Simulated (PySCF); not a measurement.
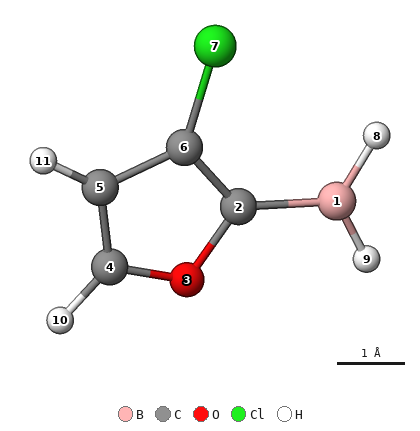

*The input geometry (ball-and-stick view, seen at a tilt; atoms are numbered from 1 in the order of the input).*

Bond lengths as drawn: B–C 1.55 Å, B–H 1.13 to 1.19 Å, C–C 1.36 to 1.41 Å, C–Cl 1.70 Å, C–H 1.08 to 1.10 Å and C–O 1.28 to 1.37 Å.

## Run report: C4H4BClO, geometry relaxation

The run: geometry relaxation of C4H4BClO. Method and program: PBE0-D3(BJ)/def2-SVP geometry optimisation, gas phase (PySCF 2.14.0).

Input:
```
{"job": {"xc": "PBE0", "basis": "def2-SVP", "d3": "d3bj", "grid": 1, "shake": 0.01, "kind": "geom"}, "charge": 0, "multiplicity": 1}
B      2.051910    -0.651370     0.016090
C      0.547680    -0.272620    -0.006130
O     -0.430220    -1.234860    -0.090280
C     -1.568640    -0.649210    -0.081070
C     -1.497110     0.702030    -0.009280
C     -0.112620     0.961780     0.046150
Cl     0.627140     2.486890     0.151300
H      2.836390     0.235220     0.074810
H      2.343990    -1.742020    -0.024730
H     -2.467960    -1.289130    -0.124490
H     -2.292440     1.427450     0.031960
```

The first line tells a small driver script what to run in PySCF; the rest is the geometry in Å.

Machine: 1 CPU thread, shared host.

Launched with:
```bash
OMP_NUM_THREADS=1 python <driver script> task.json out
```

The program's output:
```
step   0  E = -714.28902262  max force = 0.062355
step   1  E = -714.29314964  max force = 0.017556
step   2  E = -714.29502726  max force = 0.009065
step   3  E = -714.29538762  max force = 0.007647
step   4  E = -714.29571706  max force = 0.005780
step   5  E = -714.29596061  max force = 0.002339
step   6  E = -714.29600662  max force = 0.001320
step   7  E = -714.29602183  max force = 0.000754
step   8  E = -714.29602588  max force = 0.000232
optimisation converged
```

Trajectory as extended XYZ (Å, eV, eV/Å), 9 frames, from step=0 to step=8:
```
11
Properties=species:S:1:pos:R:3:forces:R:3 step=0 energy=-19436.79432
B     2.0519   -0.6514    0.0161   -2.0892   1.9521   0.0209
C     0.5477   -0.2726   -0.0061    1.5224   0.2460   0.0113
O    -0.4302   -1.2349   -0.0903    1.9595  -0.6942   0.0806
C    -1.5686   -0.6492   -0.0811   -3.2064  -0.4463  -0.1153
C    -1.4971    0.7020   -0.0093    0.3625   0.8695   0.1572
C    -0.1126    0.9618    0.0461    0.3220  -0.6131  -0.0687
Cl    0.6271    2.4869    0.1513    0.0119   0.0989   0.0112
H     2.8364    0.2352    0.0748    0.3690   0.3156   0.0357
H     2.3440   -1.7420   -0.0247    0.6433  -2.0838  -0.0834
H    -2.4680   -1.2891   -0.1245    0.4391   0.2126  -0.0144
H    -2.2924    1.4275    0.0320   -0.3342   0.1426  -0.0350
11
Properties=species:S:1:pos:R:3:forces:R:3 step=1 energy=-19436.90663
B     1.9731   -0.6184   -0.4555    0.5334  -0.2110   0.6033
C     0.6000   -0.2409    0.0406   -0.4692  -0.1164  -0.4459
O    -0.3515   -1.2302    0.1582   -0.6875   0.0988  -0.1247
C    -1.5643   -0.6688    0.2675    0.9027  -0.2259   0.3631
C    -1.4698    0.6977    0.2813   -0.1611  -0.0003  -0.0819
C    -0.0896    0.9645    0.1293    0.0559   0.1777   0.0552
Cl    0.5993    2.5224    0.0679    0.0119  -0.0168  -0.0395
H     2.7828    0.2517   -0.6575   -0.0297  -0.0045  -0.1242
H     2.2778   -1.7950   -0.5433   -0.1361   0.2877  -0.1535
H    -2.3991   -1.3521    0.3978   -0.0821  -0.0118  -0.0794
H    -2.2852    1.4127    0.3633    0.0616   0.0225   0.0276
11
Properties=species:S:1:pos:R:3:forces:R:3 step=2 energy=-19436.95772
B     2.0017   -0.6101   -0.3984   -0.0872  -0.1430  -0.0572
C     0.5767   -0.2697   -0.0099   -0.1423   0.1492  -0.4661
O    -0.3891   -1.2492    0.0921   -0.0946   0.2390   0.3484
C    -1.5668   -0.6650    0.2974    0.0263  -0.3377  -0.1551
C    -1.4780    0.7017    0.2866    0.1405  -0.1410   0.0248
C    -0.0995    0.9456    0.0888    0.1786   0.1333   0.1760
Cl    0.6152    2.4914    0.0239    0.0089   0.0225  -0.0351
H     2.8013    0.2739   -0.5786   -0.0270   0.0129   0.0945
H     2.3017   -1.7648   -0.5908    0.0157   0.0453   0.0730
H    -2.4111   -1.3378    0.4377   -0.0447   0.0259  -0.0426
H    -2.2786    1.4276    0.4007    0.0257  -0.0066   0.0394
11
Properties=species:S:1:pos:R:3:forces:R:3 step=3 energy=-19436.96753
B     1.9960   -0.6173   -0.3944   -0.1334   0.0424  -0.1054
C     0.5621   -0.2587   -0.0609    0.1695  -0.0867  -0.1388
O    -0.3949   -1.2426    0.0839    0.2360  -0.0463  -0.0483
C    -1.5730   -0.6780    0.2974    0.2512   0.1972  -0.0494
C    -1.4591    0.6879    0.3001   -0.3932   0.3792   0.0441
C    -0.0922    0.9642    0.0664   -0.1260  -0.3897   0.1737
Cl    0.6165    2.5130   -0.0090   -0.0652  -0.1069  -0.0220
H     2.7956    0.2733   -0.5310    0.0282  -0.0009   0.0451
H     2.3013   -1.7665   -0.5783    0.0451  -0.0641   0.0785
H    -2.4247   -1.3449    0.4284    0.0332   0.0454   0.0111
H    -2.2540    1.4132    0.4469   -0.0453   0.0304   0.0114
11
Properties=species:S:1:pos:R:3:forces:R:3 step=4 energy=-19436.97649
B     1.9935   -0.6224   -0.4141   -0.0249   0.1264   0.1104
C     0.5582   -0.2632   -0.1000    0.1342  -0.0052   0.1062
O    -0.3902   -1.2442    0.0760   -0.0533   0.0430  -0.2872
C    -1.5608   -0.6681    0.2896   -0.2972  -0.0699   0.2059
C    -1.4714    0.7004    0.3147    0.1761  -0.1116  -0.0956
C    -0.1017    0.9519    0.0617   -0.0017   0.0774   0.0238
Cl    0.6106    2.4963   -0.0250    0.0121   0.0330  -0.0174
H     2.7923    0.2747   -0.5038    0.0418  -0.0126  -0.0680
H     2.3184   -1.7721   -0.5516    0.0110  -0.0642  -0.0028
H    -2.4122   -1.3349    0.4184    0.0044   0.0006   0.0426
H    -2.2631    1.4252    0.4836   -0.0023  -0.0169  -0.0180
11
Properties=species:S:1:pos:R:3:forces:R:3 step=5 energy=-19436.98312
B     1.9968   -0.6168   -0.4117    0.0303  -0.0302   0.0849
C     0.5614   -0.2597   -0.0985   -0.0924   0.0459  -0.0805
O    -0.3967   -1.2382    0.0454    0.0136  -0.1203   0.0607
C    -1.5676   -0.6701    0.2929    0.0141   0.0406  -0.0771
C    -1.4712    0.6978    0.3106    0.0477  -0.0203   0.0418
C    -0.1015    0.9533    0.0643   -0.0192   0.0765   0.0130
Cl    0.6063    2.5001   -0.0181    0.0109   0.0276  -0.0017
H     2.8118    0.2654   -0.5131   -0.0200   0.0074  -0.0293
H     2.3130   -1.7728   -0.5391    0.0000  -0.0126  -0.0142
H    -2.4156   -1.3376    0.4363    0.0061  -0.0129  -0.0047
H    -2.2632    1.4223    0.4805    0.0088  -0.0018   0.0071
11
Properties=species:S:1:pos:R:3:forces:R:3 step=6 energy=-19436.98437
B     1.9955   -0.6202   -0.4032    0.0141   0.0182  -0.0145
C     0.5591   -0.2551   -0.1022    0.0505  -0.0016  -0.0679
O    -0.3940   -1.2393    0.0414   -0.0024   0.0502   0.0280
C    -1.5645   -0.6704    0.2866   -0.0419   0.0086   0.0018
C    -1.4686    0.6976    0.3147   -0.0051   0.0042  -0.0030
C    -0.1019    0.9599    0.0618   -0.0056  -0.0600   0.0416
Cl    0.6036    2.5085   -0.0196   -0.0002  -0.0158   0.0003
H     2.8095    0.2606   -0.5216    0.0000   0.0017   0.0024
H     2.3077   -1.7780   -0.5283   -0.0005  -0.0035   0.0165
H    -2.4117   -1.3393    0.4280   -0.0042   0.0000  -0.0035
H    -2.2612    1.4193    0.4919   -0.0048  -0.0020  -0.0018
11
Properties=species:S:1:pos:R:3:forces:R:3 step=7 energy=-19436.98478
B     1.9972   -0.6195   -0.4041   -0.0098   0.0003  -0.0134
C     0.5584   -0.2577   -0.1085   -0.0067   0.0022   0.0154
O    -0.3971   -1.2390    0.0418    0.0141  -0.0271  -0.0387
C    -1.5679   -0.6696    0.2851    0.0060   0.0175   0.0240
C    -1.4686    0.6978    0.3160   -0.0088   0.0088  -0.0050
C    -0.1015    0.9565    0.0622    0.0026  -0.0008   0.0076
Cl    0.6070    2.5036   -0.0176    0.0003   0.0025  -0.0002
H     2.8075    0.2644   -0.5252   -0.0017  -0.0001   0.0026
H     2.3141   -1.7769   -0.5205    0.0020  -0.0035   0.0119
H    -2.4164   -1.3374    0.4250    0.0043  -0.0011  -0.0005
H    -2.2592    1.4212    0.4954   -0.0023   0.0014  -0.0037
11
Properties=species:S:1:pos:R:3:forces:R:3 step=8 energy=-19436.98489
B     1.9963   -0.6203   -0.4058    0.0031   0.0051   0.0101
C     0.5577   -0.2573   -0.1124   -0.0035  -0.0051   0.0042
O    -0.3978   -1.2389    0.0357    0.0050  -0.0055  -0.0046
C    -1.5673   -0.6691    0.2849   -0.0119   0.0051  -0.0043
C    -1.4684    0.6984    0.3165    0.0040  -0.0028   0.0093
C    -0.1014    0.9568    0.0623    0.0017   0.0040  -0.0087
Cl    0.6079    2.5037   -0.0158    0.0005   0.0017   0.0011
H     2.8067    0.2637   -0.5247    0.0019  -0.0016  -0.0051
H     2.3144   -1.7783   -0.5137   -0.0014   0.0000  -0.0014
H    -2.4155   -1.3370    0.4252    0.0007  -0.0006  -0.0011
H    -2.2589    1.4216    0.4974    0.0000  -0.0002   0.0007
```

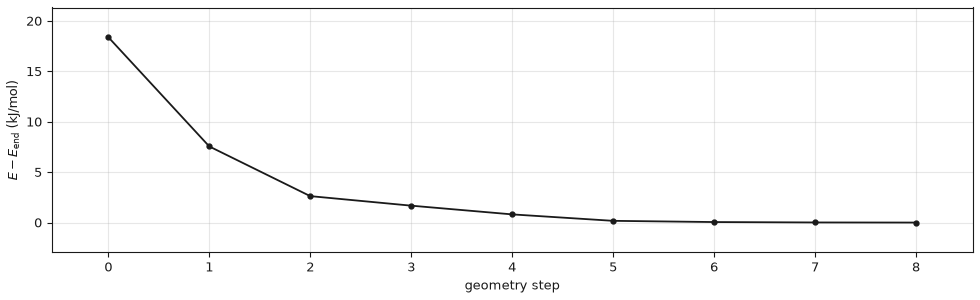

*Progress of the relaxation, step by step (steps are counted from 0).*

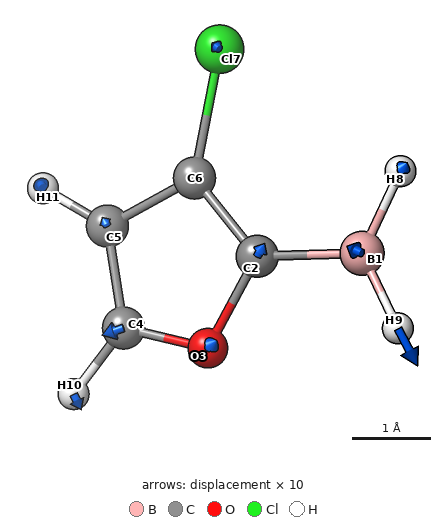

*The starting structure with the displacements as blue arrows, magnified 10 times (ball-and-stick view, seen at a tilt). The two geometries are laid on each other by the best rigid fit.*

H9 moves most after the best rigid fit: 0.057 Å. Largest moves by element: H 0.057 Å, C 0.032 Å, B 0.028 Å, O 0.025 Å, Cl 0.017 Å. Distances before and after: B1–H9 1.130 → 1.206 Å, O3–C4 1.280 → 1.325 Å, B1–C2 1.551 → 1.512 Å, B1–H8 1.185 → 1.205 Å. Among the angles that change: C5–C4–H10 128.5° → 131.7°, O3–C4–C5 114.2° → 111.7°, H8–B1–H9 123.6° → 121.2°. Over 8 geometry steps the energy falls by 18.4 kJ/mol. The largest force component goes from 3.2 to 0.012 eV/Å. (Atoms are counted from 1 in the order of the input.)

Key numbers:

- outcome: converged
- total energy: −714.296026 hartree
- dipole moment: 2.62 D
- point group: Cs
- wall time: 56 s
- peak memory: 0.51 GiB

Hardware used: one thread of Arm Neoverse V1. The machine was shared with other jobs.
